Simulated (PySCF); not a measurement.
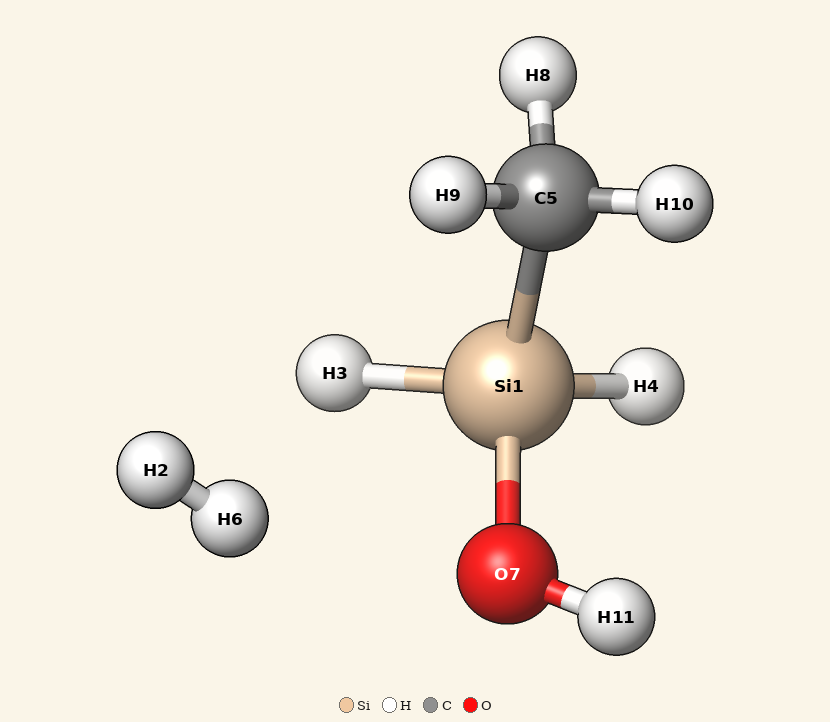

The computed structure is the end point of a PBE0-D4/def2-TZVP optimisation. No frequency run is at hand to confirm it as a minimum.

Q: What is the geometry at Si1?

A: Si1 has 4 neighbours (H3 at 1.48, H4 at 1.49, C5 at 1.86, O7 at 1.65 Å); the arrangement is tetrahedral.

Q: Describe the coordination of atom 5.

A: C5 has 4 neighbours (Si1 at 1.86, H8 at 1.09, H9 at 1.09, H10 at 1.09 Å); the arrangement is tetrahedral.

Q: Describe the coordination of atom 7.

A: O7 has 2 neighbours (Si1 at 1.65, H11 at 0.96 Å); the arrangement is bent.

A run of the PBE0-D4/def2-TZVP calculation behind this (11 atoms in its input) took 3.3 min (wall time) on 4 threads of Arm Neoverse V2. The host was shared, so the time is rough.
